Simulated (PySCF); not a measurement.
Single-point calculation of C$_{2}$H$_{3}$O$_{2}$

System: C$_{2}$H$_{3}$O$_{2}$, multiplicity 2.
Method: CAM-B3LYP/aug-cc-pVDZ, UKS (PySCF 2.14.0).

The geometry comes from this level: PBE0-D4/def2-TZVP.

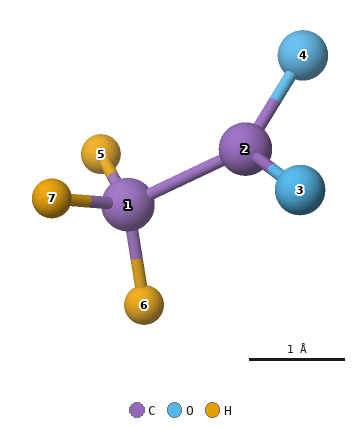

Fig. 1: The input geometry (ball-and-stick view, seen at a tilt; atoms are numbered from 1 in the order of the input).

## Summary

| quantity | value |
| --- | --- |
| outcome | converged |
| total energy | −228.348666 hartree |
| basis functions | 119 |
| ⟨S²⟩ | 0.758 |
| dipole moment | 3.42 D |
| hardware | 1 thread of Arm Neoverse V1, 24 GiB of memory available, shared host |
| wall time | 98 s |
| peak memory | 0.67 GiB |

## Input file (calc.py)
```python
from pyscf import gto, dft

mol = gto.M(
    atom='''
C     -0.388906     1.157268    -0.343174
C      0.475077    -1.413893     0.359804
O      1.990449    -1.876120     2.115359
O     -0.204846    -3.401318    -0.718096
H     -1.745729     1.056924    -1.888592
H     -1.250810     2.060179     1.298998
H      1.240416     2.288269    -0.910659
''',
    unit='bohr',
    spin=1,
    verbose=3,
    max_memory=1860,
    basis='aug-cc-pvdz',
)

ks = dft.UKS(mol)
ks.xc = 'cam-b3lyp'
ks.conv_tol = 1e-10
ks.grids.level = 5
ks.kernel()
if not ks.converged:
    ks = ks.newton().run(ks.mo_coeff, ks.mo_occ)

energy = ks.e_tot
print('Final energy', energy)
```

Command:
```bash
OMP_NUM_THREADS=1 python calc.py
```

## Output
```
WARN: HOMO -0.371339991964295 >= LUMO -0.371339991964293

converged SCF energy = -228.348666157878  <S^2> = 0.75813909  2S+1 = 2.0081226
Final energy -228.34866615787797
```
